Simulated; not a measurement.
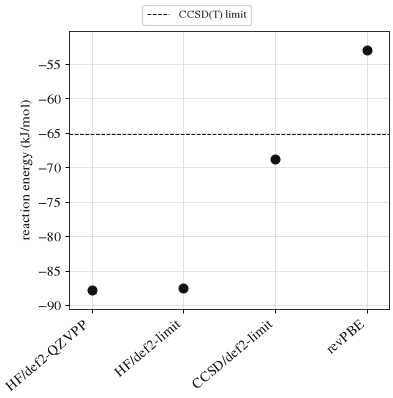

Electronic reaction energy of SnH₃O₃Br ([OH][Sn]([OH])([OH])[Br]) + CdHOF ([OH][Cd][F]) → SnH₄O₄ ([OH][Sn]([OH])([OH])[OH]) + CdBrF ([F][Cd][Br]) (SMILES in brackets) at several levels (functionals in def2-TZVPP unless a basis is named), isolated molecules at PBE0-D4 triple-zeta geometries, minima by their frequencies, no zero-point or thermal terms. The line is frozen-core CCSD(T) at the basis limit (MP2 extrapolated from triple and quadruple zeta, plus CCSD(T) less MP2 in a smaller set). Core potentials past Kr.

Q: What do zero-point energy and temperature add?

A: Zero-point change 2.5 kJ/mol; at 298.15 K and 1 bar the CCSD(T) limit plus thermal terms gives an enthalpy of reaction of −63.1 and a free energy of −57.4 kJ/mol (harmonic PBE0-D4 modes, ideal gas).

Q: Give the values.

A:
```
          level  kJ/mol  less CCSD(T) limit
  HF/def2-QZVPP   −87.8               −22.5
  HF/def2-limit   −87.5               −22.3
CCSD/def2-limit   −68.7                −3.5
         revPBE   −52.9                12.3
  CCSD(T) limit   −65.2                 0.0
```

Known limits of this run: no scalar relativity up to krypton; outer-core shells are correlated without core-valence functions, which makes the correlated values less sure; spin-orbit coupling is left out, and with Sn it can shift these values.
